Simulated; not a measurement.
# MgS: the cell at several levels of theory, part 4 of 4

The system is MgS (wurtzite), a generated structure that needn't be the ground state.

Plane waves.

## 5. Relaxing with LDA

The cell of step 2 is the starting point.

The input, input.yaml:

```yaml
crystal:
  lattice:
    - [4.053779651, 0.0, 0.0]
    - [-2.0268898255, 3.5106761591, 0.0]
    - [0.0, 0.0, 6.4914992411]
  atoms:
    - { symbol: Mg, position: [0.3333333333, 0.6666666667, -0.0029409512] }
    - { symbol: Mg, position: [0.6666666667, 0.3333333333, 0.4970590488] }
    - { symbol: S, position: [0.3333333333, 0.6666666667, 0.3779409512] }
    - { symbol: S, position: [0.6666666667, 0.3333333333, 0.8779409512] }
kpoints:
  mp_grid: { grid: [6, 6, 4] }
hamiltonian:
  xc: lda
scf:
  occupations: { method: fermi_dirac, width: 0.02 }
relax:
  f_tol: 0.005
  cell: {}
```

Command:

```
$ dft run input.yaml --threads 2 --pin off --max-ram 2211MiB --backend cpu --events-out ev --progress --plain --runs-dir out
```

Log:

```text
Warning: RAYON_NUM_THREADS=2 ignored (pool sized by the plan → 2); use --threads N
Engine: dft, aarch64-unknown-linux-gnu
Pseudopotentials: kind: paw
Pseudopotential: Mg, paw, valence charge 10, recommended cutoff 420 eV (normal), Mg.paw
Pseudopotential: S, paw, valence charge 6, recommended cutoff 420 eV (normal), S.paw
Functional definition: SPW92
  exchange = slater_x
  correlation = pw_c
Crystal: 4 atoms, lattice volume = 92.384 Å³
Basis set: ecut = 420 eV, 1797 PW (Γ)
Bands: 20, of which v1, the nominal top of the filled ones, is band 16 counted from 1 (15 counted from 0)
Symmetry: 12 space group operations
Space group: P63mc (ITA 186), of the structure as read, at distance tolerance 4.5e-5 Å
k-points: 21 of 144 (time reversal used)
Non-local potential: Mg, projectors of the file, l = 0: 3, l = 1: 2, l = 2: 1
Non-local potential: S, projectors of the file, l = 0: 2, l = 1: 2, l = 2: 2
PAW form: soft (Blöchl's): semilocal exchange-correlation on the pseudo side does not see the compensation charge
PAW frozen core: Mg, regenerated for the run's functional, and the local potential with it (the file was generated under x = pbe(κ = 0.804, μ = 0.2195149727645171), c = pbe(β = 0.06672455060314922))
PAW frozen core: S, regenerated for the run's functional, and the local potential with it (the file was generated under x = pbe(κ = 0.804, μ = 0.2195149727645171), c = pbe(β = 0.06672455060314922))
PAW one-centre angular grid: Mg, 110 points (default); XC on 64 Gauss nodes
PAW one-centre angular grid: S, 110 points (default); XC on 64 Gauss nodes
Initial density: superposition of atomic densities (neutral atoms: chi_scale 0, normalization atom), corrected by the library's trained network
Initial wavefunctions: pseudopotential atomic-orbital guess
Functional: x = slater, c = lda
SCF iter   1: F=—  HF=-5548.012702 eV  |F-HF|=—  |Δ(HF+E_count)|=         —  Δρ=5.86e-3  dr2=2.49e-2  ethr=1.77e-3  ⟨swp⟩=6.2  Hψ=2194  notcnv=0
preconditioner: auto → Resta (q_TF=auto, 2.286 Å⁻¹)  ε∞=3.6  [insulator: Δε(μ)=3.034 eV  Ē_g=9.515 eV  σ=0.020 eV  W_gap=1.00  n_scr=22 (ndim 8)  ℏωp=15.5 eV  f_vac=0.039  D(μ)=0.00/eV (n_scr^D=0)  ε∞_Penn≈3.6]
SCF iter   2: F=—  HF=-5547.998564 eV  |F-HF|=—  |Δ(HF+E_count)|=   1.41e-2  Δρ=2.87e-3  dr2=7.00e-3  ethr=7.79e-5  ⟨swp⟩=2.8  Hψ=994  notcnv=0
SCF iter   3: F=—  HF=-5547.996008 eV  |F-HF|=—  |Δ(HF+E_count)|=   2.56e-3  Δρ=5.59e-4  dr2=2.12e-4  ethr=2.19e-5  ⟨swp⟩=3.0  Hψ=836  notcnv=0
SCF iter   4: F=—  HF=-5547.995987 eV  |F-HF|=—  |Δ(HF+E_count)|=   2.05e-5  Δρ=1.28e-4  dr2=3.06e-5  ethr=6.64e-7  ⟨swp⟩=2.0  Hψ=581  notcnv=0
SCF iter   5: F=—  HF=-5547.995979 eV  |F-HF|=—  |Δ(HF+E_count)|=   8.73e-6  Δρ=3.22e-5  dr2=9.24e-7  ethr=9.57e-8  ⟨swp⟩=2.0  Hψ=563  notcnv=0
SCF iter   6: F=—  HF=-5547.995979 eV  |F-HF|=—  |Δ(HF+E_count)|=   7.32e-7  Δρ=1.17e-5  dr2=1.23e-7  ethr=3.13e-10  ⟨swp⟩=5.0  Hψ=1633  notcnv=0
SCF iter   7: F=-5547.995979 eV  HF=-5547.995979 eV  |F-HF|=1.10e-9  |Δ(HF+E_count)|=   2.91e-8  Δρ=1.85e-6  dr2=4.22e-9  ethr=3.13e-10  ⟨swp⟩=4.0  Hψ=1344  notcnv=0
SCF 1 converged in 7 iterations: F = -5547.995979 eV  dr2 = 4.22e-9
relax step   1: F+E_penalty+E_count = -5547.99597922 eV  Δ(F+E_penalty+E_count) = +0.000e0 eV  max|allowed force component| = 4.717e-3 eV/Å  Δτ_max = 0.0000 Å  P = -3.008 GPa  Ω = 92.384 Å³  (7 SCF iters, dr2 threshold 1.00e-7 eV, accepted)
Crystal: 4 atoms, lattice volume = 88.771 Å³
Basis set: ecut = 420 eV, 1761 PW (Γ)
Initial density: handed on by an earlier stage of this run
Initial wavefunctions: those handed on with the density
iter 1 solved again at ethr=1.16e-5 eV; its pass at ethr=3.10e-3 eV (dr2=3.71e-3 eV) is discarded
SCF iter   1: F=—  HF=-5548.042300 eV  |F-HF|=—  |Δ(HF+E_count)|=         —  Δρ=1.49e-3  dr2=3.63e-3  ethr=1.16e-5  ⟨swp⟩=1.2  Hψ=2337  notcnv=0
preconditioner: auto → Resta (q_TF=auto, 2.302 Å⁻¹)  ε∞=3.6  [insulator: Δε(μ)=3.295 eV  Ē_g=9.736 eV  σ=0.020 eV  W_gap=1.00  n_scr=22 (ndim 8)  ℏωp=15.8 eV  f_vac=0.024  D(μ)=0.00/eV (n_scr^D=0)  ε∞_Penn≈3.6]
SCF iter   2: F=—  HF=-5548.041189 eV  |F-HF|=—  |Δ(HF+E_count)|=   1.11e-3  Δρ=8.06e-4  dr2=1.11e-3  ethr=1.13e-5  ⟨swp⟩=2.0  Hψ=569  notcnv=0
SCF iter   3: F=—  HF=-5548.040837 eV  |F-HF|=—  |Δ(HF+E_count)|=   3.52e-4  Δρ=1.80e-4  dr2=6.50e-5  ethr=3.47e-6  ⟨swp⟩=2.6  Hψ=592  notcnv=0
SCF iter   4: F=—  HF=-5548.040834 eV  |F-HF|=—  |Δ(HF+E_count)|=   3.66e-6  Δρ=4.00e-5  dr2=1.49e-6  ethr=2.03e-7  ⟨swp⟩=2.4  Hψ=568  notcnv=0
SCF iter   5: F=-5548.040835 eV  HF=-5548.040835 eV  |F-HF|=3.19e-8  |Δ(HF+E_count)|=   1.07e-6  Δρ=5.27e-6  dr2=3.24e-8  ethr=1.25e-9  ⟨swp⟩=4.1  Hψ=1404  notcnv=0
SCF 2 converged in 5 iterations: F = -5548.040835 eV  dr2 = 3.24e-8
relax step   2: F+E_penalty+E_count = -5548.04083480 eV  Δ(F+E_penalty+E_count) = -4.486e-2 eV  max|allowed force component| = 3.791e-3 eV/Å  Δτ_max = 0.0012 Å  P = -0.885 GPa  Ω = 88.771 Å³  energy of the carried Pulay correction = +1.521e-4 eV  (5 SCF iters, dr2 threshold 4.00e-7 eV, accepted)
Crystal: 4 atoms, lattice volume = 87.344 Å³
Basis set: ecut = 420 eV, 1725 PW (Γ)
iter 1 solved again at ethr=2.05e-6 eV; its pass at ethr=3.10e-3 eV (dr2=6.56e-4 eV) is discarded
SCF iter   1: F=—  HF=-5548.044801 eV  |F-HF|=—  |Δ(HF+E_count)|=         —  Δρ=6.32e-4  dr2=6.36e-4  ethr=2.05e-6  ⟨swp⟩=2.0  Hψ=2323  notcnv=0
preconditioner: auto → Resta (q_TF=auto, 2.308 Å⁻¹)  ε∞=3.6  [insulator: Δε(μ)=3.363 eV  Ē_g=9.793 eV  σ=0.020 eV  W_gap=1.00  n_scr=22 (ndim 8)  ℏωp=15.9 eV  f_vac=0.025  D(μ)=0.00/eV (n_scr^D=0)  ε∞_Penn≈3.6]
SCF iter   2: F=—  HF=-5548.044608 eV  |F-HF|=—  |Δ(HF+E_count)|=   1.94e-4  Δρ=3.36e-4  dr2=1.90e-4  ethr=1.99e-6  ⟨swp⟩=2.1  Hψ=569  notcnv=0
SCF iter   3: F=—  HF=-5548.044549 eV  |F-HF|=—  |Δ(HF+E_count)|=   5.90e-5  Δρ=7.71e-5  dr2=1.14e-5  ethr=5.93e-7  ⟨swp⟩=2.6  Hψ=586  notcnv=0
SCF iter   4: F=-5548.044548 eV  HF=-5548.044548 eV  |F-HF|=1.53e-7  |Δ(HF+E_count)|=   1.00e-6  Δρ=1.64e-5  dr2=2.34e-7  ethr=1.25e-9  ⟨swp⟩=3.2  Hψ=1754  notcnv=0
SCF 3 converged in 4 iterations: F = -5548.044548 eV  dr2 = 2.34e-7
relax step   3: F+E_penalty+E_count = -5548.04454807 eV  Δ(F+E_penalty+E_count) = -3.713e-3 eV  max|allowed force component| = 3.734e-3 eV/Å  Δτ_max = 0.0011 Å  P = +0.082 GPa  Ω = 87.344 Å³  energy of the carried Pulay correction = +2.139e-4 eV  (4 SCF iters, dr2 threshold 4.00e-7 eV, accepted)
Crystal: 4 atoms, lattice volume = 87.456 Å³
iter 1 solved again at ethr=5.05e-8 eV; its pass at ethr=3.10e-3 eV (dr2=1.62e-5 eV) is discarded
SCF iter   1: F=—  HF=-5548.044566 eV  |F-HF|=—  |Δ(HF+E_count)|=         —  Δρ=1.47e-4  dr2=1.53e-5  ethr=5.05e-8  ⟨swp⟩=2.7  Hψ=2335  notcnv=0
preconditioner: auto → Resta (q_TF=auto, 2.307 Å⁻¹)  ε∞=3.6  [insulator: Δε(μ)=3.342 eV  Ē_g=9.781 eV  σ=0.020 eV  W_gap=1.00  n_scr=22 (ndim 8)  ℏωp=15.9 eV  f_vac=0.028  D(μ)=0.00/eV (n_scr^D=0)  ε∞_Penn≈3.6]
SCF iter   2: F=—  HF=-5548.044563 eV  |F-HF|=—  |Δ(HF+E_count)|=   3.09e-6  Δρ=7.92e-5  dr2=4.32e-6  ethr=4.79e-8  ⟨swp⟩=1.3  Hψ=446  notcnv=0
SCF iter   3: F=—  HF=-5548.044563 eV  |F-HF|=—  |Δ(HF+E_count)|=   7.64e-7  Δρ=9.51e-6  dr2=1.21e-7  ethr=1.35e-8  ⟨swp⟩=2.5  Hψ=664  notcnv=0
SCF iter   4: F=-5548.044563 eV  HF=-5548.044563 eV  |F-HF|=9.05e-10  |Δ(HF+E_count)|=   7.20e-9  Δρ=2.73e-6  dr2=8.72e-9  ethr=5.28e-11  ⟨swp⟩=4.6  Hψ=1487  notcnv=0
SCF 4 converged in 4 iterations: F = -5548.044563 eV  dr2 = 8.72e-9
relax step   4: F+E_penalty+E_count = -5548.04456257 eV  Δ(F+E_penalty+E_count) = -1.450e-5 eV  max|allowed force component| = 8.994e-3 eV/Å  Δτ_max = 0.0018 Å  P = -0.002 GPa  Ω = 87.456 Å³  energy of the carried Pulay correction = +2.090e-4 eV  (4 SCF iters, dr2 threshold 1.69e-8 eV, accepted)
iter 1 solved again at ethr=1.37e-8 eV; its pass at ethr=3.10e-3 eV (dr2=4.37e-6 eV) is discarded
SCF iter   1: F=—  HF=-5548.044579 eV  |F-HF|=—  |Δ(HF+E_count)|=         —  Δρ=7.65e-5  dr2=4.50e-6  ethr=1.37e-8  ⟨swp⟩=2.8  Hψ=2130  notcnv=0
preconditioner: auto → Resta (q_TF=auto, 2.307 Å⁻¹)  ε∞=3.6  [insulator: Δε(μ)=3.346 eV  Ē_g=9.782 eV  σ=0.020 eV  W_gap=1.00  n_scr=22 (ndim 8)  ℏωp=15.9 eV  f_vac=0.028  D(μ)=0.00/eV (n_scr^D=0)  ε∞_Penn≈3.6]
SCF iter   2: F=—  HF=-5548.044578 eV  |F-HF|=—  |Δ(HF+E_count)|=   1.02e-6  Δρ=4.10e-5  dr2=1.22e-6  ethr=1.37e-8  ⟨swp⟩=1.6  Hψ=458  notcnv=0
SCF iter   3: F=—  HF=-5548.044578 eV  |F-HF|=—  |Δ(HF+E_count)|=   2.63e-7  Δρ=4.05e-6  dr2=1.08e-8  ethr=3.80e-9  ⟨swp⟩=2.2  Hψ=719  notcnv=0
SCF iter   4: F=-5548.044578 eV  HF=-5548.044578 eV  |F-HF|=8.73e-11  |Δ(HF+E_count)|=   3.50e-9  Δρ=6.64e-7  dr2=5.84e-10  ethr=1.58e-11  ⟨swp⟩=4.0  Hψ=1451  notcnv=0
SCF 5 converged in 4 iterations: F = -5548.044578 eV  dr2 = 5.84e-10
relax step   5: F+E_penalty+E_count = -5548.04457779 eV  Δ(F+E_penalty+E_count) = -1.522e-5 eV  max|allowed force component| = 1.458e-4 eV/Å  Δτ_max = 0.0010 Å  P = -0.000 GPa  Ω = 87.456 Å³  energy of the carried Pulay correction = +2.090e-4 eV  (4 SCF iters, dr2 threshold 5.06e-9 eV, accepted)
Initial wavefunctions: pseudopotential atomic-orbital guess (no wavefunctions were taken with the density)
iter 1 solved again at ethr=3.41e-7 eV; its pass at ethr=3.10e-3 eV (dr2=1.09e-4 eV) is discarded
SCF iter   1: F=—  HF=-5548.044385 eV  |F-HF|=—  |Δ(HF+E_count)|=         —  Δρ=2.39e-5  dr2=5.11e-8  ethr=3.41e-7  ⟨swp⟩=3.0  Hψ=3145  notcnv=0
eigensolver tolerance schedule: the retry pair's looser diagonalisation over-reported the residual by 2136.02 of it (diagonalisation noise at 0.31 of the residual, at the tolerance the schedule requests for it); recorded, not acted on — ethr = c·dr2/N_el stays at c = 1.0e-1
SCF iter   2: F=—  HF=-5548.044387 eV  |F-HF|=—  |Δ(HF+E_count)|=   1.22e-6  Δρ=1.24e-5  dr2=1.41e-8  ethr=1.60e-10  ⟨swp⟩=2.8  Hψ=885  notcnv=0
SCF iter   3: F=—  HF=-5548.044387 eV  |F-HF|=—  |Δ(HF+E_count)|=   2.42e-8  Δρ=1.25e-6  dr2=1.10e-9  ethr=4.40e-11  ⟨swp⟩=2.0  Hψ=541  notcnv=0
SCF iter   4: F=—  HF=-5548.044387 eV  |F-HF|=—  |Δ(HF+E_count)|=  2.31e-10  Δρ=3.38e-7  dr2=9.85e-11  ethr=3.44e-12  ⟨swp⟩=2.0  Hψ=575  notcnv=0
SCF iter   5: F=-5548.044387 eV  HF=-5548.044387 eV  |F-HF|=0.00e0  |Δ(HF+E_count)|=  2.36e-11  Δρ=4.35e-8  dr2=1.62e-12  ethr=1.00e-12  ⟨swp⟩=4.9  Hψ=1402  notcnv=0
SCF 6 converged in 5 iterations: F = -5548.044387 eV  dr2 = 1.62e-12
relax step   6: F+E_penalty+E_count = -5548.04438663 eV  Δ(F+E_penalty+E_count) = +1.912e-4 eV  max|allowed force component| = 1.559e-4 eV/Å  Δτ_max = 0.0000 Å  P = -0.001 GPa  Ω = 87.456 Å³  stress off target by 1.09e-3 GPa  SCF on the basis re-selected at this cell (its energy is not comparable with the rows above)  (5 SCF iters)
basis re-selected at this cell: Δ(F+E_penalty+E_count) = +1.912e-4 eV, ΔP = -0.001 GPa vs the last step (what re-selecting the basis moved, of the pressure what is left beyond the Pulay correction that the steps carried, after the strain that the cell walked since its last selection, with what the two solves' SCF thresholds leave and, on support functions, any second-order correction that the steps lacked; it is no measure of the basis error at this ecutwfc). The dense FFT grid was sized anew with the basis: this SCF ran on 27×27×45 points, the steps before it on 30×30×45, so part of this shift can come from that change (see relax.cell in the input reference). This SCF's stress stands 1.09e-3 GPa from its target on what of the cell is left free (relax.cell.stress_tol is 5.00e-2 GPa) and its largest allowed force component is 1.56e-4 eV/Å (relax.f_tol is 5.00e-3 eV/Å): within both
SCF converged after 5 iterations
Free energy (F): -5548.044387 eV
Harris-Foulkes:  -5548.044387 eV  (|F-HF|=0.00e0)
Internal energy: -5548.044387 eV  (E = F + TS)
E sigma→0 (E₀):  -5548.044387 eV
Fermi energy:    5.023244 eV
--- Per-component energies (eV) ---
  E_band       = -733.447690
  E_kinetic    = 370.427983
  E_local      = -3740.778196  (includes V_loc(G=0)·N_el)
  E_nonlocal   = 251.017271
  E_hartree    = 1353.385459
  E_xc         = -252.284335
  E_vxc        = -253.179500  (∫ρ·V_xc dr)
  E_paw        = -1680.002368  (= ΣΔE_a)
  E_vpaw       = -67.706189  (= ΣTr[D̂ρ^β])
  E_aug_tail   = 0.000004  (compensation charges beyond the density's cutoff)
  E_ewald      = -1850.417559
  E_core_change = 0.607354  (= ΣΔE_core)
  E_smearing   = -0.000000  (= −TS)
  E_closure    = -0.000000  (closes the sum)
  Σ components = -5548.044387   (vs F -5548.044387, Δ=0.00e0)
--- Forces (eV/Å), atoms counted from 1 ---
  atom   1  Mg     0.00000000    -0.00000000     0.00015572
  atom   2  Mg     0.00000000     0.00000000     0.00015572
  atom   3  S      0.00000000    -0.00000000    -0.00015607
  atom   4  S     -0.00000000     0.00000000    -0.00015607
  max |Σ_I F_I| component: 7.09e-7 eV/Å
--- Stress (GPa, compression-positive) ---
       -0.000552      -0.000000       0.000000
       -0.000000      -0.000552       0.000000
        0.000000       0.000000      -0.001094
  P = ⅓ Tr σ = -0.0007 GPa (-0.007 kbar)
--- Relaxed structure (5 steps of the walk, 5 accepted, 1 SCFs on fresh bases) ---
  F+E_penalty+E_count = -5548.04438663 eV   max|allowed force component| = 1.559e-4 eV/Å   (the final SCF, on the basis selected at the relaxed cell)
  cell:  # Å, volume = 87.4557 Å³
    - [3.984991001375151, 2.5456914213234474e-18, 2.187581924198253e-33]
    - [-1.9924955006875755, 3.4511034410432697, -1.5923439934715822e-33]
    - [3.5030730881721776e-33, -4.609306694963391e-34, 6.359201932888942]
  atoms:
    - { symbol: Mg, position: [0.33333333333333326, 0.6666666666666665, -0.0034286383777144417] }
    - { symbol: Mg, position: [0.6666666666666666, 0.33333333333333326, 0.4965713616222856] }
    - { symbol: S, position: [0.33333333333333326, 0.6666666666666665, 0.37842863837771434] }
    - { symbol: S, position: [0.6666666666666666, 0.33333333333333326, 0.8784286383777146] }
```

Run time: 7.6 s. Hardware: 2 threads of Arm Neoverse V1, shared host; peak memory 0.3 GiB.

Ionic steps:

```tsv
step	energy change (meV/atom)	largest force (eV/Å)	pressure (GPa)	volume (Å³/atom)
1	0.0	0.0047	-3.01	23.096
2	-11.2	0.0038	-0.89	22.193
3	-12.1	0.0037	0.08	21.836
4	-12.1	0.0090	0.00	21.864
5	-12.1	0.0001	0.00	21.864
6	-12.1	0.0002	0.00	21.864
```

The table lists every geometry solved, with passes on a fresh basis, whose energies don't compare exactly with the rows above.

|  | before | after | change |
| --- | --- | --- | --- |
| a (Å) | 4.054 | 3.985 | -1.70 % |
| c (Å) | 6.491 | 6.359 | -2.04 % |
| volume (Å³/atom) | 23.096 | 21.864 | -5.33 % |
| shortest distance (Å) | 2.465 | 2.420 | -1.81 % |
| space group | P6_3mc | P6_3mc | same |

## 6. HSE06: cell and atoms

Start: the result of step 3.

The input, input.yaml:

```yaml
crystal:
  lattice:
    - [4.0286257648, 0.0, 0.0]
    - [-2.0143128824, 3.4888922546, 0.0]
    - [0.0, 0.0, 6.4543936715]
  atoms:
    - { symbol: Mg, position: [0.3333333333, 0.6666666667, -0.0028727027] }
    - { symbol: Mg, position: [0.6666666667, 0.3333333333, 0.4971272973] }
    - { symbol: S, position: [0.3333333333, 0.6666666667, 0.3778727027] }
    - { symbol: S, position: [0.6666666667, 0.3333333333, 0.8778727027] }
kpoints:
  mp_grid: { grid: [6, 6, 4] }
hamiltonian:
  xc: hse06
scf:
  occupations: { method: fermi_dirac, width: 0.02 }
relax:
  f_tol: 0.005
  cell: {}
```

Command:

```
$ dft run input.yaml --threads 2 --pin off --max-ram 2211MiB --backend cpu --events-out ev --progress --plain --runs-dir out
```

Log, shortened:

```text
Warning: RAYON_NUM_THREADS=2 ignored (pool sized by the plan → 2); use --threads N
[...]
Pseudopotentials: kind: paw
Pseudopotential: Mg, paw, valence charge 10, recommended cutoff 420 eV (normal), Mg.paw
Pseudopotential: S, paw, valence charge 6, recommended cutoff 420 eV (normal), S.paw
Functional definition: HSE06
[...]
Crystal: 4 atoms, lattice volume = 90.719 Å³
[...]
  cell:  # Å, volume = 90.7194 Å³
    - [4.02862576476691, 0.0, 0.0]
    - [-2.014312882383455, 3.4888922546286567, 0.0]
    - [0.0, 0.0, 6.4543936715]
  atoms:
    - { symbol: Mg, position: [0.3333333333333333, 0.6666666666666666, -0.0028727027000000007] }
    - { symbol: Mg, position: [0.6666666666666666, 0.3333333333333333, 0.4971272973000001] }
    - { symbol: S, position: [0.3333333333333333, 0.6666666666666666, 0.3778727027000001] }
    - { symbol: S, position: [0.6666666666666666, 0.3333333333333333, 0.8778727027000002] }
```

Run time: 71 s. Hardware: 2 threads of Arm Neoverse V1, shared host; peak memory 1.8 GiB.

The steps:

```tsv
step	energy change (meV/atom)	largest force (eV/Å)	pressure (GPa)	volume (Å³/atom)
1	0.0	0.0021	0.02	22.680
2	0.0	0.0021	0.02	22.680
```

The table lists every geometry solved, with passes on a fresh basis, whose energies don't compare exactly with the rows above.

|  | before | after | change |
| --- | --- | --- | --- |
| a (Å) | 4.029 | 4.029 | +0.00 % |
| c (Å) | 6.454 | 6.454 | -0.00 % |
| volume (Å³/atom) | 22.680 | 22.680 | -0.00 % |
| shortest distance (Å) | 2.450 | 2.450 | -0.00 % |
| space group | P6_3mc | P6_3mc | same |

## 7. Results

What follows sums up all 4 parts.

| level | a (Å) | c (Å) | volume (Å³/atom) | space group | SCF geometries |
| --- | --- | --- | --- | --- | --- |
| PBE | 4.054 | 6.491 | 23.096 | P6_3mc | 6 |
| r2SCAN | 4.029 | 6.454 | 22.680 | P6_3mc | 4 |
| PBEsol | 4.026 | 6.423 | 22.543 | P6_3mc | 4 |
| LDA | 3.985 | 6.359 | 21.864 | P6_3mc | 6 |
| HSE06 | 4.029 | 6.454 | 22.680 | P6_3mc | 2 |

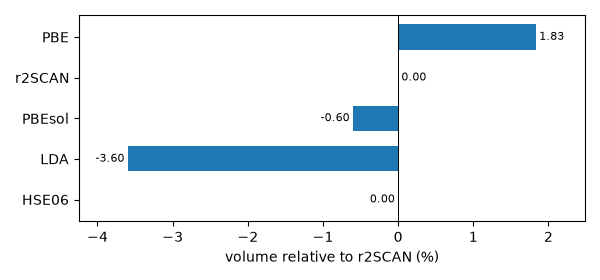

Relaxed volume of each level against r2SCAN.

In words: The first relaxation changed the volume by +16.2 % from the start. The volume runs from LDA (least) to PBE (most), a spread of 5.6 %, or 1.8 % in length if all axes shared it alike. The meshes differ: PBE 12×12×4, r2SCAN 6×6×4, PBEsol 6×6×4, LDA 6×6×4, HSE06 6×6×4.
